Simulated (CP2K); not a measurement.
# BBrF2 (SMILES FB(F)Br): GFN1-xTB

Aim: the energy change on altering one bond length of BBrF2 at GFN1-xTB, from 2 runs. 

The calculation is run with CP2K 2026.2.

11 further runs of the same task are left out: 9 that didn't finish, 2 set aside as unsound or not needed.

**1. The molecule**

BBrF2: 4 atoms, total charge 0, spin state singlet. SMILES: `FB(F)Br`. Geometry: relaxed at PBE0-D4/def2-TZVP.

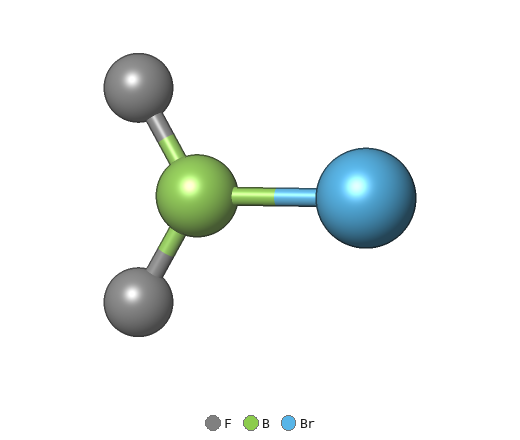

Viewed from a chosen angle; fluorine grey, boron green, bromine blue.

**2. A single-point energy at GFN1-xTB**

Contents of molecule.xyz:

```xyz
4

F     -0.215650    -1.366490    -0.109870
B     -0.127940    -0.063330    -0.022770
F     -1.212420     0.659630    -0.144250
Br     1.556010     0.770190     0.276890
```

Contents of calc.inp:

```
&GLOBAL
  PROJECT calc
  RUN_TYPE ENERGY
  PRINT_LEVEL MEDIUM
&END GLOBAL
&FORCE_EVAL
  METHOD Quickstep
  &DFT
    &QS
      METHOD XTB
      EPS_DEFAULT 1.0E-10
      &XTB
        GFN_TYPE TBLITE
        &TBLITE
          METHOD GFN1
        &END TBLITE
        CHECK_ATOMIC_CHARGES F
      &END XTB
    &END QS
    &POISSON
      PERIODIC NONE
      POISSON_SOLVER ANALYTIC
    &END POISSON
    &SCF
      SCF_GUESS ATOMIC
      EPS_SCF 1.0E-06
      MAX_SCF 150
      ADDED_MOS 8
      &DIAGONALIZATION
        ALGORITHM STANDARD
      &END DIAGONALIZATION
      &MIXING
        METHOD DIRECT_P_MIXING
        ALPHA 0.4
      &END MIXING
    &END SCF
    &PRINT
      &MOMENTS
        PERIODIC F
        REFERENCE COM
        MAX_MOMENT 1
      &END MOMENTS
      &MO ON
        ENERGIES T
        OCCUPATION_NUMBERS T
        NDIGITS 6
        &EACH
          QS_SCF 0
        &END EACH
        ADD_LAST NUMERIC
      &END MO
      &HIRSHFELD OFF
      &END HIRSHFELD
    &END PRINT
  &END DFT
  &SUBSYS
    &CELL
      ABC 18.8 18.1 16.4
      PERIODIC NONE
    &END CELL
    &TOPOLOGY
      COORD_FILE_NAME molecule.xyz
      COORD_FILE_FORMAT XYZ
      &CENTER_COORDINATES
      &END CENTER_COORDINATES
    &END TOPOLOGY
  &END SUBSYS
&END FORCE_EVAL
```

Launch:

```sh
$ OMP_NUM_THREADS=1 cp2k.psmp calc.inp > calc.out
```

Standard output:

```text
CP2K| version string:                                       CP2K version 2026.2
 CP2K| Input file name                                                  calc.inp

 GLOBAL| Basis set file name                                           BASIS_SET
 GLOBAL| Potential file name                                           POTENTIAL
 GLOBAL| Coordinate file name                                       molecule.xyz
 GLOBAL| Method name                                                        CP2K
 GLOBAL| Project name                                                       calc
 GLOBAL| Run type                                                         ENERGY
 GLOBAL| FFT library                                                       FFTW3
 GLOBAL| Diagonalization library                                       ScaLAPACK
 GLOBAL| Global print level                                               MEDIUM
 GLOBAL| Total number of message passing processes                             1
 GLOBAL| Number of threads for this process                                    1
 GLOBAL| CPU model name                                                  UNKNOWN

 CELL| Volume [angstrom^3]:                                          5580.592000
 CELL| Vector a [angstrom]:      18.800     0.000     0.000   |a| =    18.800000
 CELL| Vector b [angstrom]:       0.000    18.100     0.000   |b| =    18.100000
 CELL| Vector c [angstrom]:       0.000     0.000    16.400   |c| =    16.400000
 CELL| Angle (b,c), alpha [degree]:                                    90.000000
 CELL| Angle (a,c), beta  [degree]:                                    90.000000
 CELL| Angle (a,b), gamma [degree]:                                    90.000000
 CELL| Numerically orthorhombic:                                             YES
 CELL| Periodicity                                                          NONE

 GENERATE|  Preliminary Number of Bonds generated:                             0
 GENERATE|  Achieved consistency in connectivity generation.

                  #####   #####        #     #   #     #       #
                 #     # #     #      #    ##### #     #   # #####  ####
                 #     # #           #       #   ###   #       #   #    #
                 #     #  #####     #        #   #  #  #   #   #   ######
                 #   # #       #   #         #   #   # #   #   #   #
                 #    #  #     #  #          #   #  #  # # #   #    #   #
                  #### #  #####  #           #   ###   ##  #   #     ###

                                   GFN1-xTB
                                 Version 0.0
                            Johann V. Pototschnig

 xTB| Parameter file                                             xTB1_parameters
 xTB| Basis expansion STO-NG                                                   6
 xTB| Basis expansion STO-NG for Hydrogen                                      4
 xTB| Repulsive pair potential accuracy                               0.1000E-09
 xTB| Repulsive enhancement factor                                      0.000000
 xTB| Halogen interaction potential                                            T
 xTB| Halogen interaction potential cutoff radius                         20.000
 xTB| Nonbonded interactions                                                   F
 xTB| vdW potential type:                                              DFTD3(BJ)
 xTB| D3 Dispersion: Parameter                                         dftd3.dat
 xTB| Huckel constants ks kp kd                        1.850     2.250     2.000
 xTB| Huckel constants ksp k2sh                                  2.080     2.850
 xTB| Mataga-Nishimoto exponent                                            2.000
 xTB| Repulsion potential exponent                                         1.500
 xTB| Coordination number scaling kcn(s) kcn(p) kc     0.006    -0.003    -0.005
 xTB| Electronegativity scaling                                           -0.007
 xTB| Halogen potential scaling kxr kx2                          1.300     0.440
 xTB| SCC mixer:                                                       AUTO
 xTB| tblite accuracy:                                                 1.000E+00
 xTB| tblite SCC mixer damping:                                            0.400
 xTB| tblite SCC mixer iterations:                                           250
 xTB| tblite SCC mixer memory:                                               250
 xTB| tblite SCC mixer solver:                                         GVD
 xTB| tblite SCC mixer omega0:                                         1.000E-02
 xTB| tblite SCC mixer min weight:                                     1.000E+00
 xTB| tblite SCC mixer max weight:                                     1.000E+05
 xTB| tblite SCC mixer weight factor:                                  1.000E-02

 ATOMIC KIND INFORMATION

  1. Atomic kind: F                                     Number of atoms:       2

     Orbital Basis Set                                                 F _STO-6G

       Number of orbital shell sets:                                           2
       Number of orbital shells:                                               2
       Number of primitive Cartesian functions:                               12
       Number of Cartesian basis functions:                                    4
       Number of spherical basis functions:                                    4
       Norm type:                                                              3

     AE Potential information for                                       Fluorine
       Gaussian exponent of the core charge distribution:               3.858025
       Electronic configuration (s p d ...):                       2   5   0   0

  2. Atomic kind: B                                     Number of atoms:       1

     Orbital Basis Set                                                 B _STO-6G

       Number of orbital shell sets:                                           2
       Number of orbital shells:                                               2
       Number of primitive Cartesian functions:                               12
       Number of Cartesian basis functions:                                    4
       Number of spherical basis functions:                                    4
       Norm type:                                                              3

     AE Potential information for                                          Boron
       Gaussian exponent of the core charge distribution:               2.974420
       Electronic configuration (s p d ...):                       2   1   0   0

  3. Atomic kind: Br                                    Number of atoms:       1

     Orbital Basis Set                                                 Br_STO-6G

       Number of orbital shell sets:                                           3
       Number of orbital shells:                                               3
       Number of primitive Cartesian functions:                               16
       Number of Cartesian basis functions:                                   10
       Number of spherical basis functions:                                    9
       Norm type:                                                              3

     AE Potential information for                                        Bromine
       Gaussian exponent of the core charge distribution:               1.538935
       Electronic configuration (s p d ...):                       2   5   0   0

 MOLECULE KIND INFORMATION

 All atoms are their own molecule, skipping detailed information

 TOTAL NUMBERS AND MAXIMUM NUMBERS

  Total number of            - Atomic kinds:                                   3
                             - Atoms:                                          4
                             - Shell sets:                                     9
                             - Shells:                                         9
                             - Primitive Cartesian functions:                 52
                             - Cartesian basis functions:                     22
                             - Spherical basis functions:                     21

  Maximum angular momentum of the orbital basis functions:                     2

 MODULE QUICKSTEP: ATOMIC COORDINATES IN ANGSTROM

   Atom Kind Element         X             Y             Z       Z(eff)     Mass
      1    1 F     9      9.012555      7.981660      8.023810   7.0000  18.9984
      2    2 B     5      9.100265      9.284820      8.110910   3.0000  10.8110
      3    1 F     9      8.015785     10.007780      7.989430   7.0000  18.9984
      4    3 Br   35     10.784215     10.118340      8.410570   7.0000  79.9040

 SCF PARAMETERS         Density guess:                                    ATOMIC
                        --------------------------------------------------------
                        max_scf:                                             150
                        max_scf_history:                                       0
                        max_diis:                                              4
                        --------------------------------------------------------
                        eps_scf:                                        1.00E-06
                        eps_scf_history:                                0.00E+00
                        eps_diis:                                       1.00E-01
                        eps_eigval:                                     1.00E-05
                        --------------------------------------------------------
                        level_shift [a.u.]:                             0.000000
                        added MOs                                         9    0
                        --------------------------------------------------------
                        Mixing method:                           DIRECT_P_MIXING
                        --------------------------------------------------------
                        Smear method:                                FERMI_DIRAC
                        Electronic temperature [K]:                        300.0
                        Electronic temperature [a.u.]:                  9.50E-04
                        Accuracy threshold:                             1.00E-06
                        --------------------------------------------------------
                        No outer SCF

 PW_GRID| Information for grid number                                          1
 PW_GRID| Cutoff [a.u.]                                                      1.0
 PW_GRID| spherical cutoff:                                                   NO
 PW_GRID|   Bounds   1             -7       7                Points:          15
 PW_GRID|   Bounds   2             -7       7                Points:          15
 PW_GRID|   Bounds   3             -7       7                Points:          15
 PW_GRID| Volume element (a.u.^3)   11.16         Volume (a.u.^3)     37659.7020
 PW_GRID| Grid span                                                    FULLSPACE

 POISSON| Solver                                                        ANALYTIC
 POISSON| Periodicity                                                       NONE

 Extrapolation method: initial_guess

 Number of electrons:                                                         24
 Number of occupied orbitals:                                                 12
 Number of molecular orbitals:                                                21

 Number of orbital functions:                                                 21
 Number of independent orbital functions:                                     21

 SCF WAVEFUNCTION OPTIMIZATION

  Step     Update method      Time    Convergence         Total energy    Change
  ------------------------------------------------------------------------------
     1 TBLite/Diag 0.40E+00    0.0     1.47477822       -14.6386059711 -1.46E+01
     2 TBLite/Diag 0.40E+00    0.0     1.45782238       -15.1263970967 -4.88E-01
     3 TBLite/Diag 0.40E+00    0.0     0.30084369       -15.5689815654 -4.43E-01
     4 TBLite/Diag 0.40E+00    0.0     0.16401748       -15.6708450603 -1.02E-01
     5 TBLite/Diag 0.40E+00    0.0     0.06963385       -15.6848469158 -1.40E-02
     6 TBLite/Diag 0.40E+00    0.0     0.06580756       -15.6697257967  1.51E-02
     7 TBLite/Diag 0.40E+00    0.0     0.09431378       -15.6863501942 -1.66E-02
     8 TBLite/Diag 0.40E+00    0.0     0.00380702       -15.6863799297 -2.97E-05
     9 TBLite/Diag 0.40E+00    0.0     0.00123345       -15.6863790757  8.54E-07
    10 TBLite/Diag 0.40E+00    0.0     0.00095133       -15.6863803151 -1.24E-06
    11 TBLite/Diag 0.40E+00    0.0     0.00019760       -15.6863803778 -6.27E-08
    12 TBLite/Diag 0.40E+00    0.0     0.00000756       -15.6863803779 -6.34E-11
    13 TBLite/Diag 0.40E+00    0.0     0.00000157       -15.6863803779 -7.90E-12
    14 TBLite/Diag 0.40E+00    0.0     0.00000011       -15.6863803779  1.24E-14

  *** SCF run converged in    14 steps ***

  Core Hamiltonian energy:                                    -15.78351643454994
  Repulsive potential energy:                                   0.06031473844605
  Electrostatic energy:                                         0.03760296714162
  Self-consistent dispersion energy:                            0.00000000000000
  Non-self consistent dispersion energy:                       -0.00078164890805
  Correction for halogen bonding:                               0.00000000000000
  Electronic entropic energy:                                  -0.00000000000000
  Fermi energy:                                                -0.29129082306869

  Total energy:                                               -15.68638037787033
  Total energy (extrapolated to T->0):                        -15.68638037787033

 MULLIKEN POPULATION ANALYSIS

  # Atom   Element   Kind        Atomic population                    Net charge
       1     F          1                 7.273633                     -0.273633
       3     F          1                 7.273637                     -0.273637
       2     B          2                 2.361598                      0.638402
       4     Br         3                 7.091132                     -0.091132
 # Total charge                          24.000000                      0.000000

 TB_DIPOLE| Dipole type                                             non-periodic
 TB_DIPOLE| Ref. Point [Bohr]      18.84555314      18.36176469      15.62076151
 TB_DIPOLE| Moment [a.u.]           0.31613796       0.15646743       0.05625024
 TB_DIPOLE| Moment [Debye]          0.80354247       0.39770051       0.14297382
 TB_DIPOLE| Derivative [a.u.]       0.00000000       0.00000000       0.00000000

 MO| EIGENVALUES AND OCCUPATION NUMBERS
 MO|
 MO|  Index      Eigenvalue [a.u.]        Eigenvalue [eV]             Occupation
 MO|      1              -0.881637             -23.990571               2.000000
 MO|      2              -0.879476             -23.931766               2.000000
 MO|      3              -0.739818             -20.131485               2.000000
 MO|      4              -0.639945             -17.413802               2.000000
 MO|      5              -0.602946             -16.407007               2.000000
 MO|      6              -0.597098             -16.247860               2.000000
 MO|      7              -0.595011             -16.191069               2.000000
 MO|      8              -0.567092             -15.431358               2.000000
 MO|      9              -0.557715             -15.176190               2.000000
 MO|     10              -0.508428             -13.835042               2.000000
 MO|     11              -0.473062             -12.872665               2.000000
 MO|     12              -0.465867             -12.676880               2.000000
 MO|     13              -0.258365              -7.030463               0.000000
 MO|     14              -0.211585              -5.757527               0.000000
 MO|     15              -0.118298              -3.219048               0.000000
 MO|     16              -0.118001              -3.210982               0.000000
 MO|     17              -0.117871              -3.207427               0.000000
 MO|     18              -0.031607              -0.860078               0.000000
 MO|     19               0.129166               3.514779               0.000000
 MO|     20               0.428745              11.666749               0.000000
 MO|     21               0.449494              12.231343               0.000000
 MO| Sum:                                                              24.000000
 MO| E(Fermi):           -0.291291 a.u.         -7.926426 eV
 MO| Band gap:            0.207502 a.u.          5.646417 eV

 ENERGY| Total FORCE_EVAL ( QS ) energy [hartree]            -15.686380377870327

 MEMORY| Estimated peak process memory [MiB]                                 143

 -------------------------------------------------------------------------------
 ----                             MULTIGRID INFO                            ----
 -------------------------------------------------------------------------------
 total grid count     :          1640              cutoff [a.u.]            1.00

 -------------------------------------------------------------------------------
 -                                                                             -
 -                                T I M I N G                                  -
 -                                                                             -
 -------------------------------------------------------------------------------
 SUBROUTINE                       CALLS  ASD         SELF TIME        TOTAL TIME
                                MAXIMUM       AVERAGE  MAXIMUM  AVERAGE  MAXIMUM
 CP2K                                 1  1.0    0.003    0.003    0.037    0.037
 qs_energies                          1  2.0    0.000    0.000    0.024    0.024
 scf_env_do_scf                       1  3.0    0.000    0.000    0.021    0.021
 scf_env_do_scf_inner_loop           14  4.0    0.001    0.001    0.021    0.021
 qs_scf_new_mos                      14  5.0    0.000    0.000    0.018    0.018
 calculate_dm_sparse                 15  6.0    0.000    0.000    0.011    0.011
 cp_dbcsr_plus_fm_fm_t               15  7.0    0.000    0.000    0.011    0.011
 dbcsr_multiply_generic              15  8.0    0.000    0.000    0.008    0.008
 qs_init_subsys                       1  2.0    0.002    0.002    0.006    0.006
 make_m2s                            30  9.0    0.000    0.000    0.005    0.005
 copy_dbcsr_to_fm                    29  6.4    0.000    0.000    0.004    0.004
 qs_diis_b_step                      13  6.0    0.000    0.000    0.003    0.003
 dbcsr_complete_redistribute         59  8.2    0.001    0.001    0.003    0.003
 copy_fm_to_dbcsr                    30  8.0    0.000    0.000    0.002    0.002
 eigensolver                         15  6.0    0.001    0.001    0.002    0.002
 -------------------------------------------------------------------------------

 -------------------------------------------------------------------------------
```

It took 0.42 s on 1 thread of Arm Neoverse N1, shared host; peak memory 0.21 GiB.

(Continued in part 2 of 2.)
